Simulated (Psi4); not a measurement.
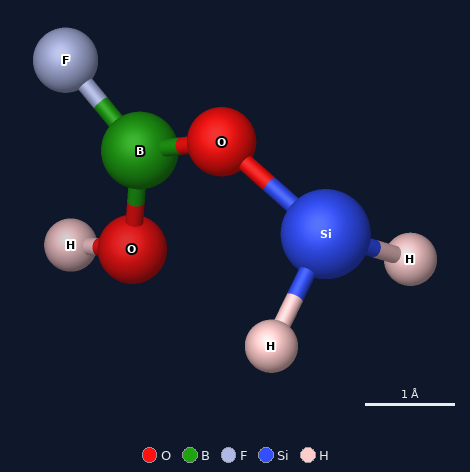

The structure (ball-and-stick view, seen at a tilt). Bond lengths as drawn: B–F 1.33 Å, B–O 1.35 to 1.36 Å, H–O 0.96 Å, H–Si 1.48 Å and O–Si 1.65 Å.

# Run report: BSiH₃O₂F, single-point calculation

System: BSiH₃O₂F, multiplicity 2.
Method: BP86/def2-SVP, UKS (Psi4 1.11).

The program's output
```
Psi4 1.11 release

   => Loading Basis Set <=

    Name: DEF2-SVP
    Role: ORBITAL
    Keyword: BASIS

         ---------------------------------------------------------
                                   SCF
                              UKS Reference
                        1 Threads,   1525 MiB Core
         ---------------------------------------------------------

  ==> Geometry <==

    Molecular point group: c1
    Full point group: C1

    Geometry (in Angstrom), charge = 0, multiplicity = 2:

       Center              X                  Y                   Z               Mass
    ------------   -----------------  -----------------  -----------------  -----------------
         O           -1.618115161873     0.103201094129     0.280248427264    15.994914619570
         B           -0.399415161873     0.703601094129     0.238948427264    11.009305360000
         F           -0.281315161873     1.997301094129     0.544148427264    18.998403162730
         O            0.704884838127     0.013401094129    -0.107551572736    15.994914619570
         SI           0.930184838127    -1.568398905871    -0.538751572736    27.976926534650
         H           -2.326515161873     0.696401094129     0.540348427264     1.007825032230
         H            0.150484838127    -1.881098905871    -1.761551572736     1.007825032230
         H            0.514184838127    -2.464498905871     0.568048427264     1.007825032230

  Running in c1 symmetry.

  Rotational constants: A =      0.31766  B =      0.07918  C =      0.06483 [cm^-1]
  Rotational constants: A =   9523.29921  B =   2373.63516  C =   1943.50135 [MHz]
  Nuclear repulsion =  212.261808095938051

  Charge       = 0
  Multiplicity = 2
  Electrons    = 47
  Nalpha       = 24
  Nbeta        = 23

  ==> Algorithm <==

  SCF Algorithm Type is DF.
  DIIS enabled.
  MOM disabled.
  Fractional occupation disabled.
  Guess Type is SAD.
  Energy threshold   = 1.00e-06
  Density threshold  = 1.00e-06
  Integral threshold = 1.00e-12

  ==> Primary Basis <==

  Basis Set: DEF2-SVP
    Blend: DEF2-SVP
    Number of shells: 41
    Number of basis functions: 89
    Number of Cartesian functions: 94
    Spherical Harmonics?: true
    Max angular momentum: 2

  ==> DFT Potential <==

   => LibXC <=

    Version 7.1.2

   => Composite Functional: BP86 <=

    BP86 GGA Exchange-Correlation Functional

    Deriv               =              1
    GGA                 =           TRUE
    Meta                =          FALSE

    Exchange Hybrid     =          FALSE
    MP2 Hybrid          =          FALSE

   => Exchange Functionals <=

    1.0000     XC_GGA_X_B88

   => Correlation Functionals <=

    1.0000     XC_GGA_C_P86

   => LibXC Density Thresholds  <==

    XC_GGA_C_P86:  1.00E-15
    XC_GGA_X_B88:  1.00E-15

   => Molecular Quadrature <=

    Radial Scheme          =       TREUTLER
    Pruning Scheme         =           NONE
    Nuclear Scheme         =       TREUTLER

    Blocking Scheme        =         OCTREE
    BS radius alpha        =              1
    Pruning alpha          =              1
    Radial Points          =             75
    Spherical Points       =            302
    Total Points           =         172575
    Total Blocks           =           1358
    Max Points             =            256
    Max Functions          =             87
    Weights Tolerance      =       1.00E-15

   => Loading Basis Set <=

    Name: (DEF2-SVP AUX)
    Role: JKFIT
    Keyword: DF_BASIS_SCF

  ==> Integral Setup <==

  DFHelper Memory: AOs need 0.031 GiB; user supplied 0.778 GiB.
  SCF_SUBTYPE=INCORE selected. In-core MEM_DF algorithm will be used.
  Using in-core AOs.

  ==> MemDFJK: Density-Fitted J/K Matrices <==

    J tasked:                   Yes
    K tasked:                    No
    wK tasked:                   No
    Memory [MiB]:               797
    Algorithm:                 Core
    Schwarz Cutoff:           1E-12
    Mask sparsity (%):       3.7117
    Fitting Condition:        1E-10

   => Auxiliary Basis Set <=

  Basis Set: (DEF2-SVP AUX)
    Blend: DEF2-UNIVERSAL-JKFIT
    Number of shells: 156
    Number of basis functions: 488
    Number of Cartesian functions: 583
    Spherical Harmonics?: true
    Max angular momentum: 4

  Cached 100.0% of DFT collocation blocks in 0.339 [GiB].

  Minimum eigenvalue in the overlap matrix is 1.2400663815E-02.
  Reciprocal condition number of the overlap matrix is 2.7217685990E-03.
    Using symmetric orthogonalization.

  ==> Pre-Iterations <==

  SCF Guess: Superposition of Atomic Densities via on-the-fly atomic UHF (no occupation information).

   -------------------------
    Irrep   Nso     Nmo
   -------------------------
     A         89      89
   -------------------------
    Total      89      89
   -------------------------

  ==> Iterations <==

                           Total Energy        Delta E     RMS |[F,P]|

   @DF-UKS iter SAD:  -565.76838644916074   -5.65768e+02   0.00000e+00
   @DF-UKS iter   1:  -565.95017159473139   -1.81785e-01   1.07988e-02 DIIS/ADIIS
   @DF-UKS iter   2:  -564.57352345146796    1.37665e+00   2.22028e-02 DIIS/ADIIS
   @DF-UKS iter   3:  -566.26108228709859   -1.68756e+00   3.52918e-03 DIIS/ADIIS
   @DF-UKS iter   4:  -566.28902230189385   -2.79400e-02   2.09743e-03 DIIS/ADIIS
   @DF-UKS iter   5:  -566.30094456889935   -1.19223e-02   4.15275e-04 DIIS/ADIIS
   @DF-UKS iter   6:  -566.30145032667212   -5.05758e-04   2.08684e-04 DIIS/ADIIS
   @DF-UKS iter   7:  -566.30157064116565   -1.20314e-04   3.50819e-05 DIIS
   @DF-UKS iter   8:  -566.30157498813799   -4.34697e-06   7.20293e-06 DIIS
   @DF-UKS iter   9:  -566.30157525271272   -2.64575e-07   1.98700e-06 DIIS
   @DF-UKS iter  10:  -566.30157527090500   -1.81923e-08   6.43636e-07 DIIS
  Energy and wave function converged.

  ==> Post-Iterations <==

   Electrons on quadrature grid:
      Nalpha   =   23.9999998996 ; deviation = -1.004e-07
      Nbeta    =   23.0000073846 ; deviation = 7.385e-06
      Ntotal   =   47.0000072842 ; deviation = 7.284e-06

   @Spin Contamination Metric:   1.258019448E-03
   @S^2 Expected:                7.500000000E-01
   @S^2 Observed:                7.512580194E-01
   @S   Expected:                5.000000000E-01
   @S   Observed:                5.000000000E-01

    Orbital Energies [Eh]
    ---------------------

    Alpha Occupied:

       1A    -65.483527     2A    -24.284782     3A    -18.804619
       4A    -18.795295     5A     -6.618673     6A     -5.095136
       7A     -3.511815     8A     -3.510546     9A     -3.507162
      10A     -1.086882    11A     -0.947693    12A     -0.919951
      13A     -0.547147    14A     -0.515486    15A     -0.468832
      16A     -0.426971    17A     -0.412344    18A     -0.376010
      19A     -0.355797    20A     -0.332478    21A     -0.316892
      22A     -0.312647    23A     -0.286271    24A     -0.187947

    Alpha Virtual:

      25A     -0.012251    26A      0.016131    27A      0.033906
      28A      0.054621    29A      0.063906    30A      0.107506
      31A      0.161437    32A      0.225054    33A      0.242100
      34A      0.246161    35A      0.290680    36A      0.311662
      37A      0.344737    38A      0.368172    39A      0.416113
      40A      0.425731    41A      0.470213    42A      0.472500
      43A      0.486698    44A      0.507612    45A      0.569308
      46A      0.605512    47A      0.821354    48A      0.828406
      49A      0.857378    50A      0.883464    51A      0.979186
      52A      0.987934    53A      1.022858    54A      1.054403
      55A      1.098121    56A      1.115357    57A      1.154467
      58A      1.223712    59A      1.233617    60A      1.247563
      61A      1.335101    62A      1.374521    63A      1.381226
      64A      1.413426    65A      1.494982    66A      1.515889
      67A      1.538953    68A      1.572822    69A      1.644298
      70A      1.741102    71A      1.831381    72A      1.955088
      73A      2.096788    74A      2.142734    75A      2.570832
      76A      2.632151    77A      2.669003    78A      2.820624
      79A      2.852067    80A      2.874349    81A      2.963052
      82A      3.050948    83A      3.058092    84A      3.162300
      85A      3.256816    86A      3.285956    87A      3.553507
      88A      3.590472    89A      3.766177

    Beta Occupied:

       1A    -65.480872     2A    -24.284788     3A    -18.804605
       4A    -18.793876     5A     -6.618310     6A     -5.091823
       7A     -3.508236     8A     -3.504748     9A     -3.504305
      10A     -1.086874    11A     -0.947111    12A     -0.918102
      13A     -0.541512    14A     -0.513187    15A     -0.467240
      16A     -0.417481    17A     -0.411839    18A     -0.374372
      19A     -0.352373    20A     -0.328324    21A     -0.314278
      22A     -0.310728    23A     -0.282543

    Beta Virtual:

      24A     -0.120464    25A      0.001802    26A      0.024494
      27A      0.038697    28A      0.065153    29A      0.082754
      30A      0.110016    31A      0.176435    32A      0.230955
      33A      0.244578    34A      0.254259    35A      0.298949
      36A      0.336968    37A      0.362895    38A      0.375971
      39A      0.428449    40A      0.439386    41A      0.476706
      42A      0.502742    43A      0.510886    44A      0.523634
      45A      0.590410    46A      0.621602    47A      0.836115
      48A      0.843207    49A      0.857931    50A      0.883814
      51A      0.981375    52A      0.992366    53A      1.023268
      54A      1.056677    55A      1.100308    56A      1.117199
      57A      1.158585    58A      1.225282    59A      1.233913
      60A      1.249271    61A      1.336735    62A      1.375322
      63A      1.392378    64A      1.413741    65A      1.495492
      66A      1.526810    67A      1.542191    68A      1.579068
      69A      1.655219    70A      1.742851    71A      1.832540
      72A      1.966342    73A      2.108359    74A      2.142869
      75A      2.572951    76A      2.635108    77A      2.670747
      78A      2.821508    79A      2.852215    80A      2.875987
      81A      2.963285    82A      3.051333    83A      3.060195
      84A      3.163416    85A      3.256972    86A      3.288423
      87A      3.554089    88A      3.590692    89A      3.766418

    Final Occupation by Irrep:
              A
    DOCC [    23 ]
    SOCC [     1 ]
    NA   [    24 ]
    NB   [    23 ]

  @DF-UKS Final Energy:  -566.30157527090500

   => Energetics <=

    Nuclear Repulsion Energy =            212.2618080959380507
    One-Electron Energy =               -1204.7186153419320362
    Two-Electron Energy =                 480.0165948297359364
    DFT Exchange-Correlation Energy =     -53.8613628546468988
    Empirical Dispersion Energy =           0.0000000000000000
    VV10 Nonlocal Energy =                  0.0000000000000000
    Total Energy =                       -566.3015752709050048

  UHF NO Occupations:
  HONO-2 :   22  A 1.9998642
  HONO-1 :   23  A 1.9996015
  HONO-0 :   24  A 1.0000000
  LUNO+0 :   25  A 0.0003985
  LUNO+1 :   26  A 0.0001358
  LUNO+2 :   27  A 0.0000710
  LUNO+3 :   28  A 0.0000166

Computation Completed

Properties will be evaluated at   0.000000,   0.000000,   0.000000 [a0]

Properties computed using the SCF density matrix

 Multipole Moments:

 ------------------------------------------------------------------------------------
     Multipole            Electronic (a.u.)      Nuclear  (a.u.)        Total (a.u.)
 ------------------------------------------------------------------------------------

 L = 1.  Multiply by 2.5417464519 to convert [e a0] to [Debye]
 Dipole X            :          0.3512129           -0.8957540           -0.5445411
 Dipole Y            :          5.8871112           -6.0097988           -0.1226876
 Dipole Z            :          1.4196170           -1.3644275            0.0551896
 Magnitude           :                                                    0.5609128

 ------------------------------------------------------------------------------------

	total time  =         11 seconds =       0.18 minutes

    Psi4 run time: 0:00:11.88
```

This output came from the following input.

Input file (job.inp)
```
memory 1600 mb

molecule geom {
  0 2
  O     -1.614100     0.556700     0.394000
  B     -0.395400     1.157100     0.352700
  F     -0.277300     2.450800     0.657900
  O      0.708900     0.466900     0.006200
  Si     0.934200    -1.114900    -0.425000
  H     -2.322500     1.149900     0.654100
  H      0.154500    -1.427600    -1.647800
  H      0.518200    -2.011000     0.681800
  symmetry c1
}

set {
  reference uks
}

energy("bp86/def2-SVP")
```

Command:
```bash
psi4 job.inp job.out -n 1
```

Summary

| quantity | value |
| --- | --- |
| outcome | converged |
| total energy | −566.301575 hartree |
| basis functions | 89 |
| ⟨S²⟩ | 0.751 |
| dipole moment | 1.43 D |
| hardware | 1 thread of AMD EPYC (Zen 3), 192 GiB of memory available, shared host |
| wall time | 14 s |
| peak memory | 0.58 GiB |
